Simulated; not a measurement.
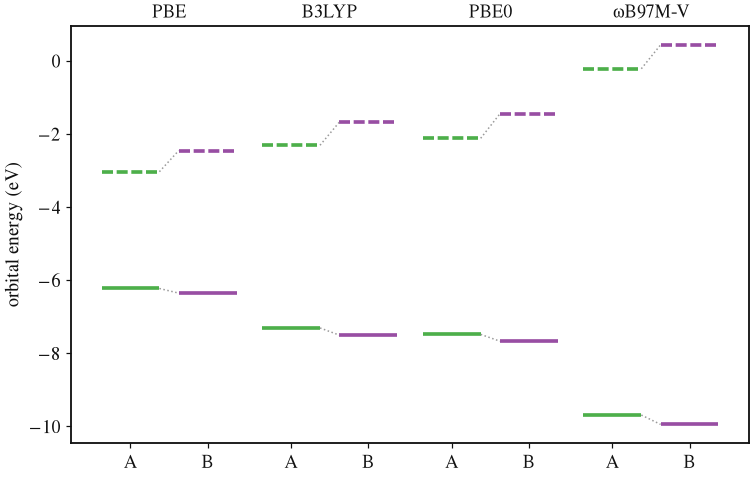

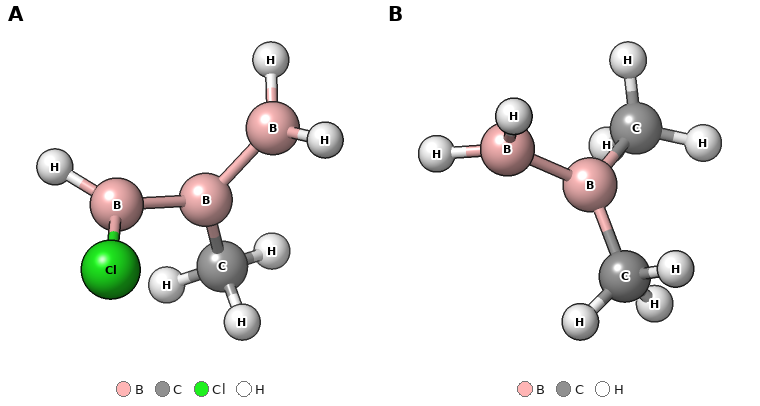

One change: A, CH₆B₃Cl (SMILES BB(C)BCl), becomes B, C₂H₈B₂ (SMILES BB(C)C). BHCl (bound through B) on B is replaced by CH₃. HOMO (solid) and LUMO (dashed) computed in def2-TZVPP at PBE0-D4/def2-TZVP geometries, both minima by their frequencies, gas phase. Empty levels above zero depend strongly on the basis.

**What does the change do to HOMO and LUMO?**

PBE: the HOMO falls by 0.13 eV, the LUMO rises by 0.58 eV, and the separation goes from 3.20 to 3.90 eV. B3LYP: the HOMO falls by 0.20 eV, the LUMO rises by 0.63 eV, and the separation goes from 5.00 to 5.83 eV. PBE0: the HOMO falls by 0.19 eV, the LUMO rises by 0.67 eV, and the separation goes from 5.36 to 6.22 eV. ωB97M-V: the HOMO falls by 0.26 eV, the LUMO rises by 0.65 eV, and the separation goes from 9.47 to 10.38 eV.

**Do the functionals agree on the effect?**

They agree on the direction for both levels; the HOMO shift lies between −0.26 and −0.13 eV and the LUMO shift between 0.58 and 0.67 eV, while the separations themselves differ by up to 6.5 eV between functionals.

Note: one conformer of each flexible molecule.
